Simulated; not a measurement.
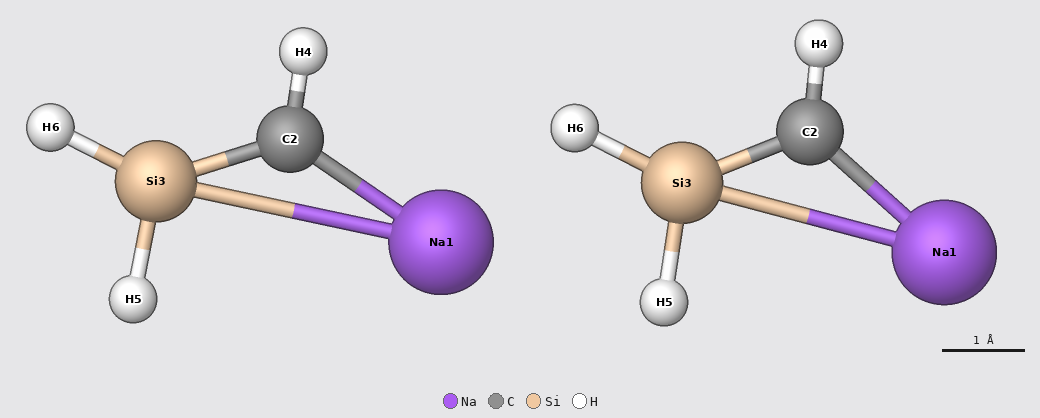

Two geometries of CH3NaSi, drawn at one scale. One is the start of a relaxation, the other its converged end. A ball-and-stick model, seen at a tilt.

The calculation used RKS PBE0-D4/def2-TZVP. Set-up: force threshold 0.005 eV/Å; at most 200 steps.

Question: Which of the two is the end point?

Answer: The right one is the relaxed one. The largest move after the best rigid fit is that of Na1, 0.24 Å. By element the largest moves are Na 0.24 Å, H 0.14 Å, C 0.09 Å, Si 0.08 Å. Among the contacts that change: Na1–Si3 3.615 → 3.366 Å, C2–Si3 1.735 → 1.700 Å, Na1–C2 2.276 → 2.248 Å, Si3–H6 1.471 → 1.497 Å. Bond angles that change, for instance: Na1–C2–Si3 128.1° → 116.3°, Na1–C2–H4 116.2° → 126.5°, C2–Si3–H6 135.5° → 131.2°. Over 6 accepted moves (7 points after the start) the energy falls by 6.27 kJ/mol. The largest force component goes from 1 to 0.0017 eV/Å. The line search rejected the trial step at point 4 of the run, counted from 0. Cost: 18 s on 2 threads of Arm Neoverse V2 (shared host).
